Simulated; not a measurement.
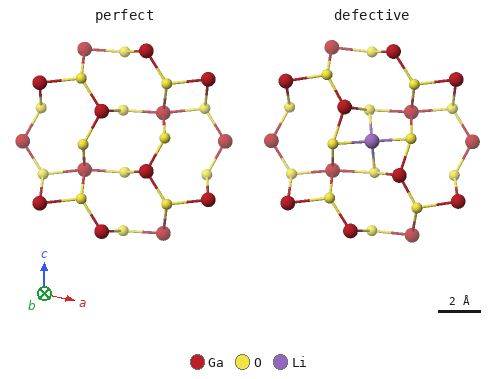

Left: perfect Ga$_{2}$O$_{3}$. Right: the same region with one point defect, after relaxing the atoms in a supercell of 120 sites. The picture is a ball-and-stick view of the atoms within 5.4 Å of one point, in a slice 3.4 Å thick across the line of sight, seen along the b axis.

Method: DFT, PBEsol, PAW, plane waves. Set-up: plane-wave cutoff 420 eV; k-point mesh 1 × 1 × 1; mesh shifted by (0.25, 0.25, 0.25); no spin polarisation. Fermi-Dirac smearing of 0.01 eV. A uniform background neutralises the charged cell. The axes drawn are those of the host's conventional cell.

What kind of defect was made?

An extra lithium atom is put between the host's atoms (an interstitial).

The charge state of the cell is +1.

What does the relaxation do around it?

The Li atom starts with 2 Ga at 1.86 Å, 4 O at 1.86 to 2.02 Å around its place and ends with 4 O at 1.85 to 1.92 Å, 2 Ga at 2.15 to 2.16 Å. Of the host's atoms, a gallium atom moves furthest from its site, by 0.32 Å. The Li atom itself moves 0.11 Å from where it was put.

Limits of the set-up: the cell is charged, on a uniform background, and energies carry no finite-size correction.

The PBEsol relaxation behind this (121 atoms in its input) took 7.5 s (wall time) on one NVIDIA GB200 GPU, with 8 threads of Arm Neoverse V2. The command was `dft run in.yaml --threads 8 --pin off --max-ram 118750MiB --runs-dir r --events-out ev --progress --plain --backend cuda --devices 0, --max-vram 170GiB`. The machine was shared with other jobs. The program was a development build.
